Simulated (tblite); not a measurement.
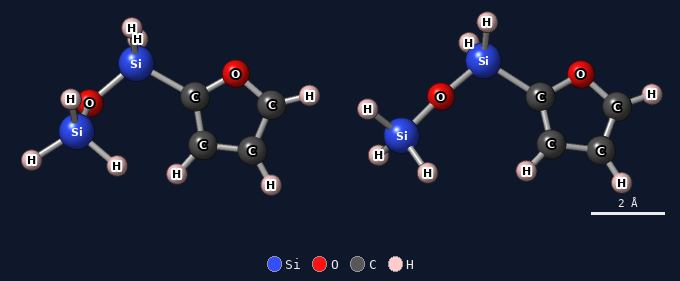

Two geometries of C4H8O2Si2, drawn at one scale. One is the start of a relaxation, the other its converged end. Style: ball-and-stick. Shown at a tilt.

Method: GFN2-xTB geometry optimisation, gas phase in tblite 0.8.0. 

**Which one is relaxed?**

The right one is the relaxed one. An H atom moves most after the best rigid fit: 1.28 Å. Largest moves by element: H 1.28 Å, O 0.96 Å, C 0.61 Å, Si 0.44 Å. Near-neighbour distances that change, for instance: Si–Si 2.870 → 3.231 Å, O–Si 1.698 → 1.616 Å, C–O 1.310 → 1.357 Å, C–C 1.383 → 1.412 Å. Bond angles that change, for instance: Si–O–Si 115.6° → 175.5°, O–Si–H 114.7° → 106.1°, O–C–H 124.9° → 117.3°. Over 178 geometry steps the energy falls by 0.672 eV. The run took 2.3 s on 1 thread of Arm Neoverse N1 (shared host).
